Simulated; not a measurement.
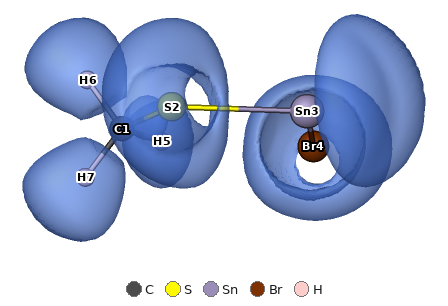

*CH3BrSSn. Isosurface of the ELF at 0.8 (blue), seen from one side. Only the valence region is drawn (cores and ρ < 0.01 e/Å³ removed).*

Geometry: PBE0-D4/def2-TZVP; core potentials replace the inner electrons of Sn.

Level of theory: RKS PBE0-D4/def2-TZVPP.

```xyz
7

C     0.3136    0.9394   -0.0437
S     0.1657   -0.1370   -1.4922
Sn   -0.6116   -2.3304   -0.8656
Br   -0.8484   -2.0320    1.6466
H     0.0499    0.4101    0.8710
H    -0.3512    1.7919   -0.1796
H     1.3434    1.2901    0.0179
```

### Describe the localisation domains.

The ELF exceeds this value in one region between bonded C–S atoms (shared pairs), three regions around hydrogen nuclei, one ring or bowl of non-bonding electrons around Br, one lobe on Sn, pointing away from the bonds (lone pairs) and one region wrapped around S (its valence shell).

Values along some short contacts:
C–S (1.81 Å): the ELF peaks at about 0.90 between the atoms: localised, covalent bonding. Sn–S (2.41 Å): the ELF peaks at about 0.85 in the valence shell of S, 0.9 Å from its nucleus, and drops to about 0.20 between the two atoms.

Cost: the PBE0-D4/def2-TZVPP single point behind this (7 atoms in its input) took 3 s of wall time on 4 threads of Intel Xeon Platinum 8488C. Command: `dft run in.yaml --threads 4 --pin off --events-out ev --progress --plain --max-ram 10444MiB`. The host was shared with other jobs. The program was a development build.
